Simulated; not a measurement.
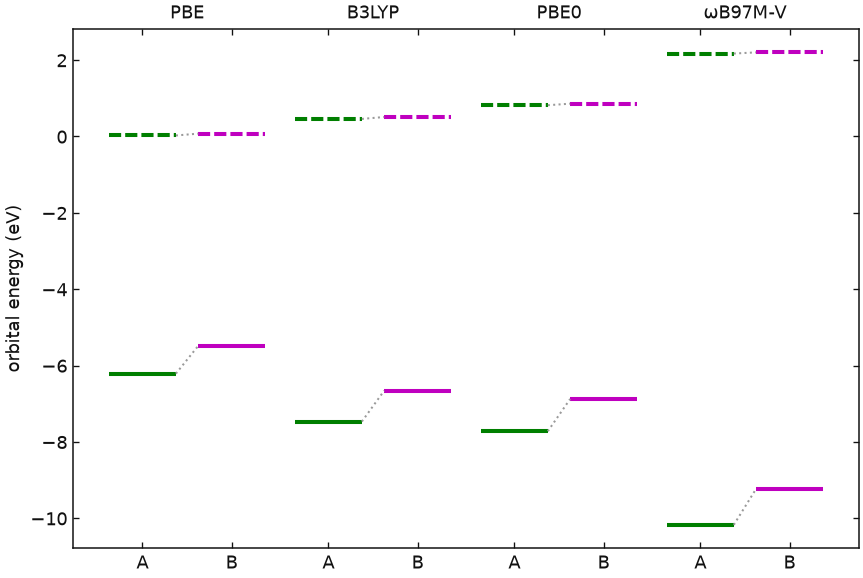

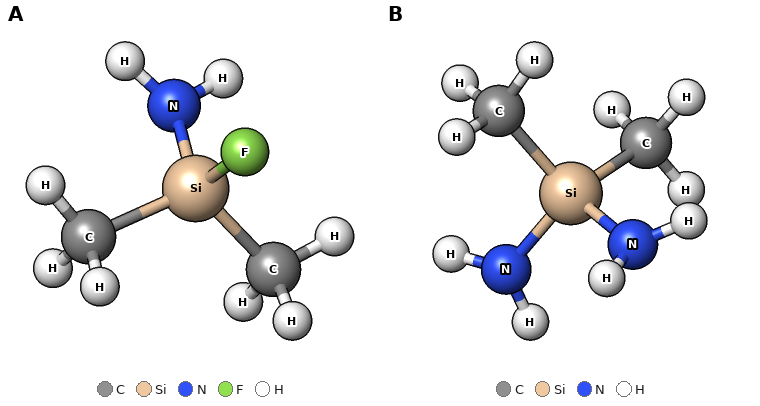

One change: A, C₂H₈FNSi (SMILES C[Si](C)(N)F), becomes B, C₂H₁₀N₂Si (SMILES C[Si](C)(N)N). F on Si is replaced by NH₂. HOMO (solid) and LUMO (dashed) computed in def2-TZVPP at PBE0-D4/def2-TZVP geometries, both minima by their frequencies, gas phase. Empty levels above zero depend strongly on the basis.

**What does the change do to HOMO and LUMO?**

PBE: the HOMO rises by 0.73 eV, the LUMO rises by 0.05 eV, and the separation goes from 6.24 to 5.56 eV. B3LYP: the HOMO rises by 0.81 eV, the LUMO rises by 0.05 eV, and the separation goes from 7.93 to 7.17 eV. PBE0: the HOMO rises by 0.84 eV, the LUMO rises by 0.04 eV, and the separation goes from 8.54 to 7.74 eV. ωB97M-V: the HOMO rises by 0.94 eV, the LUMO rises by 0.03 eV, and the separation goes from 12.35 to 11.43 eV.

**Do the functionals agree on the effect?**

They agree on the direction for both levels; the HOMO shift lies between 0.73 and 0.94 eV and the LUMO shift between 0.03 and 0.05 eV, while the separations themselves differ by up to 6.1 eV between functionals.
